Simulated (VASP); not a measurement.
```
CELL_PARAMETERS angstrom
6.42000 0.00000 0.00000
-4.81500 8.33982 0.00000
0.00000 0.00000 5.21304
ATOMIC_POSITIONS crystal
Mg 0.97541 0.96742 0.87873
Mg 0.20527 0.16590 0.43804
Mg 0.01876 0.31920 0.83670
Mg 0.21447 0.53489 0.33612
Mg 0.97255 0.65493 0.84161
Mg 0.17077 0.87251 0.34930
Mg 0.42398 0.97386 0.90313
Mg 0.68983 0.20247 0.31617
Mg 0.54843 0.31556 0.92312
Mg 0.67487 0.53867 0.38039
Mg 0.49307 0.60757 0.88611
Mg 0.68996 0.89604 0.28285
B 0.79199 0.77848 0.59650
```

Not relaxed (largest force 1.4 eV/Å); computed pressure about 2 GPa in this cell.

Computed with VASP, VASP Kohn-Sham DFT of a periodic cell, PBEsol, VASP PAW PBE potentials, recommended.

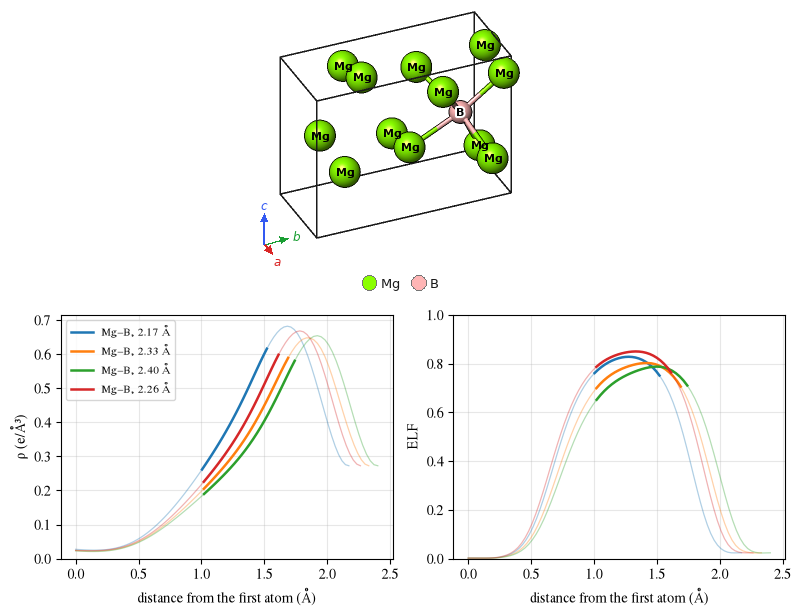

Mg12B (cell with a defect). Valence electron density and electron localisation function along straight lines between neighbouring atoms. Thin, pale parts lie inside the atomic spheres. The structure is drawn too.

The density is the valence pseudo-density of a PAW calculation; it isn't the true density close to the nuclei.

Question: What can be read from the curves?

Answer: Mg–B (2.17 Å): ρ is about 0.31 e/Å³ halfway; the ELF peaks at about 0.85 in the valence shell of B, 0.9 Å from its nucleus, and is about 0.80 at the midpoint.
Mg–B (2.33 Å): ρ at the midpoint is about 0.26 e/Å³; the ELF peaks at about 0.80 in the valence shell of B, 0.9 Å from its nucleus, and is about 0.75 at the midpoint.
Mg–B (2.40 Å): ρ at the midpoint is about 0.25 e/Å³; the ELF peaks at about 0.80 in the valence shell of B, 0.9 Å from its nucleus, and is about 0.75 at the midpoint.
Mg–B (2.26 Å): ρ is about 0.28 e/Å³ halfway; the ELF peaks at about 0.85 in the valence shell of B, 0.9 Å from its nucleus, and is about 0.85 at the midpoint.

Timing: the PBEsol single point behind this (13 atoms in its input) took 46 s of wall time on one MPI rank of Intel Xeon 6975P-C (Granite Rapids). Command: `mpirun -np 1 vasp_std > vasp.out`. The host was shared with other jobs, which can slow a run.
